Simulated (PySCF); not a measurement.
## Electronic structure of PN (charge +1, doublet) in real space

```xyz
2

P     0.0000    0.0000   -0.4623
N     0.0000    0.0000    1.0227
```

All numbers below come from PBE0/6-31G(d,p), non-relativistic, at a bond length of 1.485 Å (PySCF).

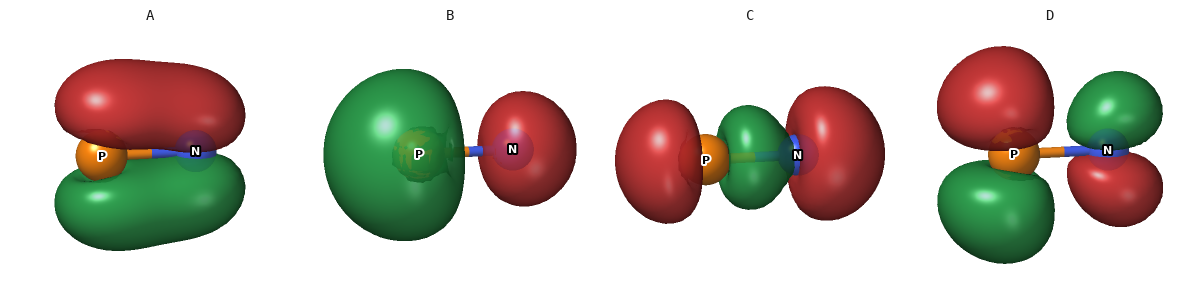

Figure 1. Four frontier β-spin orbitals, each drawn at the value that holds 80 % of its norm (green and red are the two phases), in no order; of a degenerate pair one member is drawn.

Label each orbital by symmetry, say whether it is occupied, and order them by energy.

Orbital B: σ, occupied in this spin, −21.74 eV; mainly on P (75 %).
Orbital A: π, occupied in this spin, −17.98 eV; bonding, with no node between the atoms.
Orbital C: σ, empty in this spin, −14.30 eV; shared between the atoms (P 30 %, N 70 %).
Orbital D: π, empty in this spin, −10.20 eV; antibonding, with a node between the atoms.

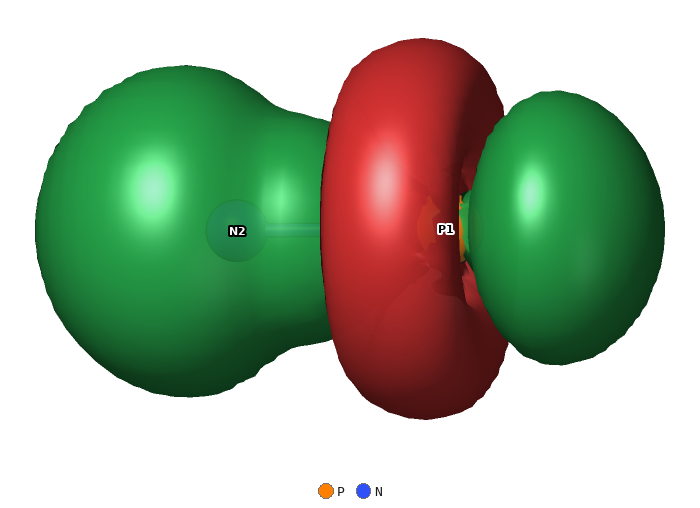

Figure 2. Isosurfaces of the spin density (α minus β) at +0.015 (green) and −0.015 e/Å³ (red), seen from one side.

Describe the spin distribution.

The unpaired spin (1 electron) lies mostly on N2 (about 1.0), in electrons by Hirshfeld's partition.

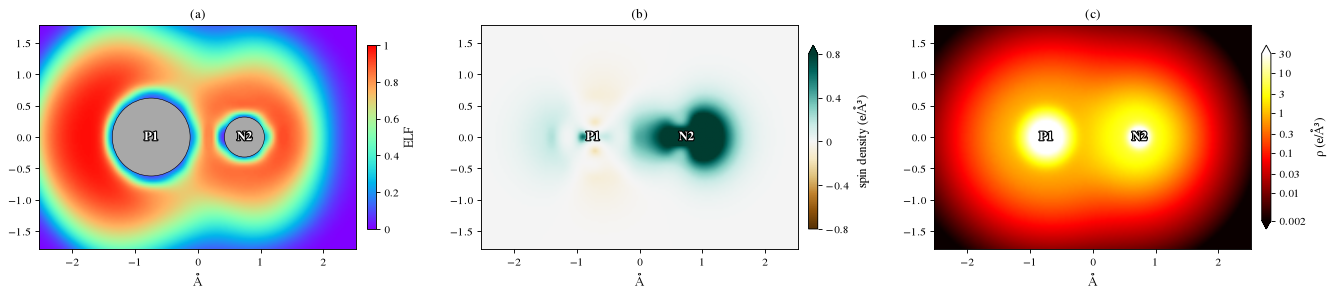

Figure 3. (a) electron localisation function; (b) spin density; (c) electron density on a plane that holds the molecular axis. Grey discs cover the atomic cores in the ELF map.

Read the bonding off the picture.

- The plane passes through P and N nuclei.
- P–N (1.48 Å): the density is about 1.6 e/Å³ at the midpoint; the ELF peaks at about 0.80 between the atoms (a short, strongly polar bond).
- The ELF also peaks beside N2 and P1, away from the bonds: non-bonding electrons, paired or unpaired.
